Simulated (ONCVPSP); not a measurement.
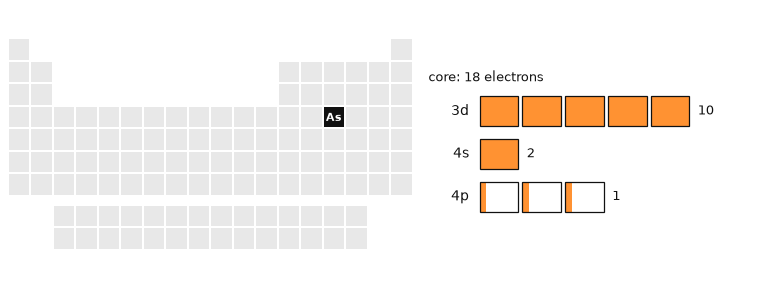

*Left, the place of arsenic in the periodic table; right, the valence shells of the reference configuration: a box for each of the 2l + 1 orbitals, shaded by the share of the shell that is filled, with the electron count at the right.*

## Pseudopotential generation for As

System: arsenic (As, Z = 33), core [Ar], reference valence 3d10 4s2 4p1 (an ion of charge +2), valence charge 15.
Method: ONCV potential, PBE, scalar-relativistic, made with ONCVPSP 4.0.1.

Input file:
```
# ATOM AND REFERENCE CONFIGURATION
# atsym  z   nc   nv     iexc    psfile
  As 33.00    5    3        4      upf
#
#   n    l    f
    1    0    2.00
    2    0    2.00
    2    1    6.00
    3    0    2.00
    3    1    6.00
    3    2   10.00
    4    0    2.00
    4    1    1.00
#
# PSEUDOPOTENTIAL AND OPTIMIZATION
# lmax
    2
#
#   l,   rc,      ep,       ncon, nbas, qcut
    0    1.35    0.00    4    8    5.10
    1    1.60    0.00    4    7    6.10
    2    0.70    0.00    4    9   26.10
#
# LOCAL POTENTIAL
# lloc, lpopt,  rc(5),   dvloc0
    4    5    0.70    3.00
#
# VANDERBILT-KLEINMAN-BYLANDER PROJECTORs
# l, nproj, debl
    0    2    0.70
    1    2    0.50
    2    1    3.90
#
# MODEL CORE CHARGE
# icmod, fcfact, rcfact
    0    0.00    0.00
#
# LOG DERIVATIVE ANALYSIS
# epsh1, epsh2, depsh
   -4.00    5.00    0.02
#
# OUTPUT GRID
# rlmax, drl
    6.00    0.01
#
# TEST CONFIGURATIONS
# ncnf
    4
# nvcnf
#   n    l    f
    3
    3    2   10.00
    4    0    2.00
    4    1    3.00
#
    3
    3    2   10.00
    4    0    2.00
    4    1    2.00
#
    3
    3    2   10.00
    4    0    2.00
    4    1    0.00
#
    3
    3    2   10.00
    4    0    1.00
    4    1    0.00
#
```

Run as:
```bash
oncvpsp.x < As.dat > As.out
```

Log (extracts):
```
ONCVPSP  (Optimized Norm-Conservinng Vanderbilt PSeudopotential)
scalar-relativistic version 4.0.1

#   n    l    f        energy (Ha)
    1    0    2.00    -4.3148243E+02
    2    0    2.00    -5.5426073E+01
    2    1    6.00    -4.8698131E+01
    3    0    2.00    -7.7784888E+00
    3    1    6.00    -5.6972878E+00
    3    2   10.00    -2.2761949E+00
    4    0    2.00    -1.2291827E+00
    4    1    1.00    -8.3306953E-01

Reference configufation results
  iterations    20
  all-electron total energy (Ha)   -2.25981179D+03

Begin loop to  construct optimized pseudo wave functions
and semi-local pseudopoentials for all angular momenta

WARNING wellstate: negative energy specified for n= 5 l=  0
WARNING scattering state with energy  0.25000000
WARNING will be used for the first projector

   Wellstate for l =  0  n =  6
     eigenvalue =   0.2500
     asymptotic potential =   0.7500
     half-point radius =  5.7016

Calculating optimized projector #   1

 for l=   0

    Fraction of norm inside rc  0.235173
    Optimizing pswf for qcut=   5.10 a_B^-1,  ecut=  12.99 Ha
    Residual kinetic energy error=  7.04D-04 Ha

    Energy error per electron        Cutoff
         Ha          eV             Ha
         0.01000     0.27211        7.27
         0.00100     0.02721       11.10
         0.00010     0.00272       87.28
         0.00001     0.00027      108.29

Calculating optimized projector #   2

 for l=   0

    Fraction of norm inside rc  0.045636
    Optimizing pswf for qcut=   5.10 a_B^-1,  ecut=  12.99 Ha
    Residual kinetic energy error=  5.87D-04 Ha

    Energy error per electron        Cutoff
         Ha          eV             Ha
         0.01000     0.27211        8.09
         0.00100     0.02721       12.04
         0.00010     0.00272       17.27
         0.00001     0.00027      121.07

WARNING wellstate: negative energy specified for n= 5 l=  1
WARNING scattering state with energy  0.25000000
WARNING will be used for the first projector

   Wellstate for l =  1  n =  5
     eigenvalue =   0.2500
     asymptotic potential =   0.7500
     half-point radius =  3.1204

Calculating optimized projector #   1

 for l=   1

    Fraction of norm inside rc  0.250536
    Optimizing pswf for qcut=   6.09 a_B^-1,  ecut=  18.53 Ha
    Residual kinetic energy error=  2.76D-05 Ha

    Energy error per electron        Cutoff
         Ha          eV             Ha
         0.01000     0.27211        3.35
         0.00100     0.02721       10.07
         0.00010     0.00272       13.35
         0.00001     0.00027       49.85

Calculating optimized projector #   2

 for l=   1

    Fraction of norm inside rc  0.114646
    Optimizing pswf for qcut=   6.09 a_B^-1,  ecut=  18.53 Ha
    Residual kinetic energy error=  1.19D-03 Ha

    Energy error per electron        Cutoff
         Ha          eV             Ha
         0.01000     0.27211        4.16
         0.00100     0.02721       19.89
         0.00010     0.00272       69.39
         0.00001     0.00027       81.92

Calculating optimized projector #   1

 for l=   2

    Fraction of norm inside rc  0.616311
    Optimizing pswf for qcut=  26.13 a_B^-1,  ecut= 341.38 Ha
    Residual kinetic energy error=  2.58D-08 Ha

    Energy error per electron        Cutoff
         Ha          eV             Ha
         0.01000     0.27211      190.38
         0.00100     0.02721      230.48
         0.00010     0.00272      263.34
         0.00001     0.00027      290.58

Construct Vanderbilt / Kleinmman-Bylander projectors

B matrix Hermiticity error, ll=   0
   1   2   -6.8609E-05

  Orthonormal projector coefficients  2.0928E+01  7.5839E+00

B matrix Hermiticity error, ll=   1
   1   2    5.6322E-05

  Orthonormal projector coefficients  1.1340E+01  2.7764E+00

Pseudoatom total energy -109.905622

Diagnostic tests using Vanderbilt-Kleinman-Bylander pseudopotentials
  1 or more projectors used as specified by nproj input data

   l    rcore       rmatch      e in        delta e   norm test  slope test

   0   1.3558365   1.3970026  -1.2291827  -0.0000004   1.0000584   1.0000376
run_diag: lschvkbbe ERROR   2   1   0  60  2.50000000E-01  1.75000000E-01
   0   1.3558365   1.3970026   0.2500000  -0.0750000   0.0514790   0.0563718

   1   1.6030637   1.6517362  -0.8330695   0.0000021   1.0000325   1.0000172
   1   1.6030637   1.6517362   0.2500000   0.0000106   1.0002293   1.0002293

   2   0.7021493   0.7234680  -2.2761949  -0.0000030   1.0000054   1.0000369

 Testing for bound ghosts
   n   l    E NL Schr. Eq   E Basis Diag.   E Cutoff

       0                       -6.233157    141.31  WARNING - GHOST(-)
   1   0       -1.229183       -1.216867    141.31

   2   1       -0.833067       -0.822629     85.68

   3   2       -2.276198       -2.254185    698.06

 Testing for highly-localized positive-energy ghosts
       l    <radius>/rc     E Basis Diag.   E Cutoff

       0        0.835887       22.609340    141.31  WARNING - GHOST(+)

       1        0.327313        1.123229     85.68  WARNING - GHOST(+)

Test configuration 0

   n   l     f        eae           eps        diff
   1   0  2.0000 -431.48242963
   2   0  2.0000  -55.42607330
   2   1  6.0000  -48.69813149
   3   0  2.0000   -7.77848885
   3   1  6.0000   -5.69728781
   3   2 10.0000   -2.27619489   -2.27619789   -3.00D-06
   4   0  2.0000   -1.22918273   -1.22918314   -4.13D-07
   4   1  1.0000   -0.83306953   -0.83306748    2.05D-06

    Total energies and differences
      AE_ref= -2.25981179D+03  AE_tst= -2.25981179D+03  dif=  0.00D+00
      PS_ref= -1.09905622D+02  PS_tst= -1.09905622D+02  dif= -1.56D-13
      PSP excitation error=  1.56D-13

Test configuration 1

   n   l     f        eae           eps        diff
   1   0  2.0000 -430.68474654
   2   0  2.0000  -54.63741766
   2   1  6.0000  -47.90834793
   3   0  2.0000   -6.99360286
   3   1  6.0000   -4.91255763
   3   2 10.0000   -1.49369658   -1.49925796   -5.56D-03
   4   0  2.0000   -0.53265325   -0.53277097   -1.18D-04
   4   1  3.0000   -0.19091332   -0.19093861   -2.53D-05

    Total energies and differences
      AE_ref= -2.25981179D+03  AE_tst= -2.26080651D+03  dif= -9.95D-01
      PS_ref= -1.09905622D+02  PS_tst= -1.10900588D+02  dif= -9.95D-01
      PSP excitation error=  2.49D-04

Test configuration 2

   n   l     f        eae           eps        diff
   1   0  2.0000 -431.04793338
   2   0  2.0000  -54.99773572
   2   1  6.0000  -48.26903610
   3   0  2.0000   -7.35274464
   3   1  6.0000   -5.27167127
   3   2 10.0000   -1.85213267   -1.85580102   -3.67D-03
   4   0  2.0000   -0.85830378   -0.85844100   -1.37D-04
   4   1  2.0000   -0.49022998   -0.49030027   -7.03D-05

    Total energies and differences
      AE_ref= -2.25981179D+03  AE_tst= -2.26047028D+03  dif= -6.58D-01
      PS_ref= -1.09905622D+02  PS_tst= -1.10564263D+02  dif= -6.59D-01
      PSP excitation error=  1.52D-04

Test configuration 3

   n   l     f        eae           eps        diff
   1   0  2.0000 -431.97662462
   2   0  2.0000  -55.91023323
   2   1  6.0000  -49.18349980
   3   0  2.0000   -8.25834629
   3   1  6.0000   -6.17686237
   3   2 10.0000   -2.75313011   -2.74728201    5.85D-03
   4   0  2.0000   -1.63281311   -1.63195083    8.62D-04

    Total energies and differences
      AE_ref= -2.25981179D+03  AE_tst= -2.25879371D+03  dif=  1.02D+00
      PS_ref= -1.09905622D+02  PS_tst= -1.08887665D+02  dif=  1.02D+00
      PSP excitation error=  1.23D-04

Test configuration 4

   n   l     f        eae           eps        diff
   1   0  2.0000 -432.57970645
   2   0  2.0000  -56.49755950
   2   1  6.0000  -49.77221425
   3   0  2.0000   -8.84111004
   3   1  6.0000   -6.75872934
   3   2 10.0000   -3.32949030   -3.31486776    1.46D-02
   4   0  1.0000   -2.09381070   -2.08923147    4.58D-03

    Total energies and differences
      AE_ref= -2.25981179D+03  AE_tst= -2.25693244D+03  dif=  2.88D+00
      PS_ref= -1.09905622D+02  PS_tst= -1.07028545D+02  dif=  2.88D+00
      PSP excitation error=  2.27D-03
```

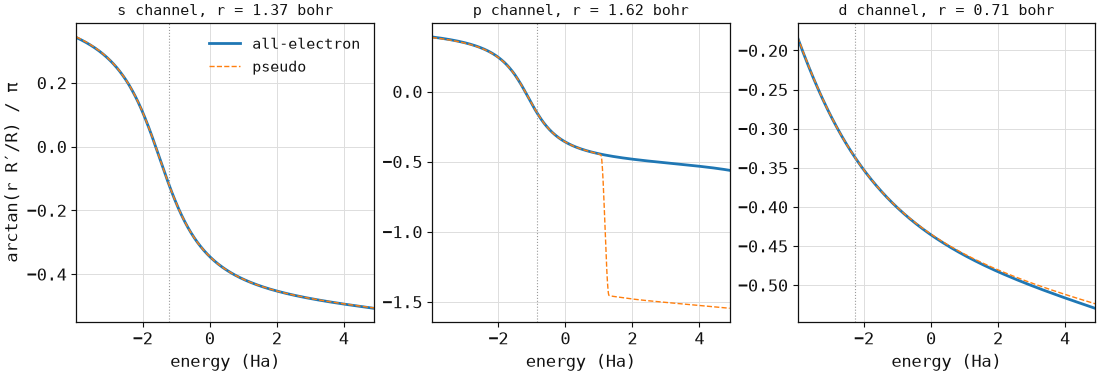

*Unwrapped phase arctan(r R′/R) in units of π against energy, all-electron (solid) and pseudo (dashed); the pseudo phase is matched to the all-electron one at the reference energy. Here R(r) is the radial function. A near-vertical step is a level narrower than the spacing of the points behind the curves. The dotted line marks the reference energy of the channel. Not drawn: f: not judged.*

- Range over which the phases agree within 0.05 rad: s: over the whole range drawn; p: up to about 1.1 Ha; d: over the whole range drawn.
- Ghost states: Going away from the reference energies, the phases part by more than π/2 in: p at about 1.2 Ha (above its reference energy, pseudo phase lower, at the flagged ghost). Such a step is either a state that only one of the two atoms has or an ordinary level shifted in energy. The separate test gives: GHOST(-) flagged for s at -169.6 eV; GHOST(+) flagged for p at 30.6 eV (flags above 300 eV left out). The bound ghosts lie below the range of the plot.

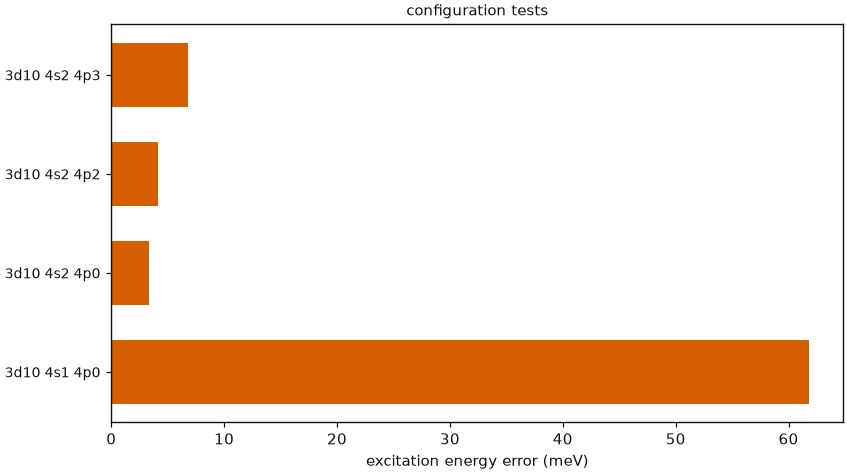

*Errors, all-electron minus pseudo, of the energies of valence configurations relative to the unpolarised reference 3d10 4s2 4p1.*

- Worst configuration: 3d10 4s1 4p0 (charge +4): the error is +62 meV on an all-electron energy of +78.35 eV relative to the reference, or 0.079 %.
- Configurations within 10 meV and within 50 meV: 3 and 3 of 4. The potential isn't sound: its ghost test gives GHOST(-) flagged for s at -169.6 eV; GHOST(+) flagged for p at 30.6 eV (flags above 300 eV left out).

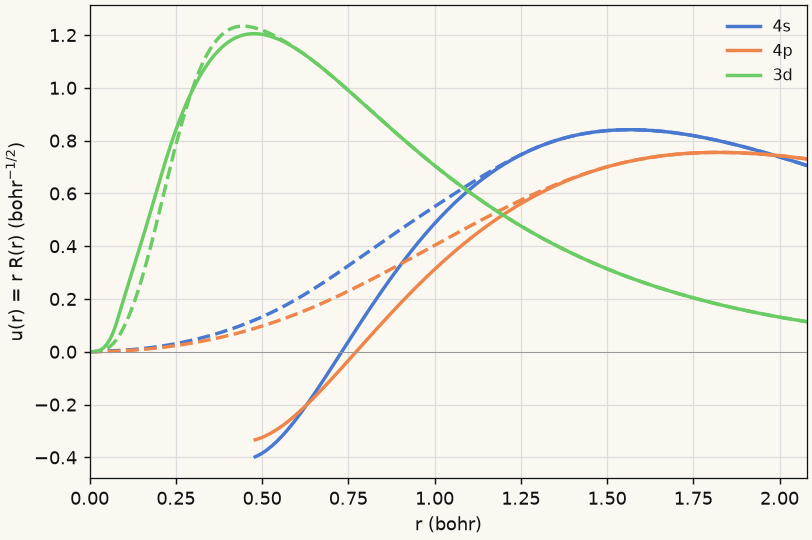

*Partial waves u(r) = r R(r), all-electron (solid) and pseudo (dashed). The innermost oscillations of some all-electron curves aren't drawn. Reference configuration 3d10 4s2 4p1.*

- Matching radii: 4s at 1.35 bohr; 4p at 1.60 bohr; 3d at 0.70 bohr. The curves merge smoothly, so the plot gives these only roughly.
- Nodes of the pseudo-waves: 4s has no node; 4p has no node; 3d has no node.

Summary:

- outcome: generated, with a ghost state
- cutoffs needed: 230 Ha and 263 Ha (the cutoffs at which the residual kinetic energy of the hardest occupied pseudo-wave falls to 1 and 0.1 mHa per electron)
- ghost test: GHOST(-) flagged for s at -169.6 eV; GHOST(+) flagged for p at 30.6 eV (flags above 300 eV left out)
- largest excitation error: +62 meV (all-electron minus pseudo) for 3d10 4s1 4p0, out of 4 test configurations
- clearest signs, in the scattering phases, of states that the all-electron atom lacks: p near 1.1 Ha
- range over which the phases arctan(r R′/R) at the test radius agree within 0.05 rad (a looser test near the poles than one of phase shifts): s: over the whole range computed; p: up to about 1.1 Ha; d: over the whole range computed; f: not judged, local potential alone
- hardware: 1 CPU thread, shared host
- wall time: 2.8 s

Notes:

The potential has a bound ghost state, so it can't be used as it stands. Warnings of the program, in the generation or the tests: wellstate: negative energy specified for n= 5 l= 0; wellstate: negative energy specified for n= 5 l= 1.
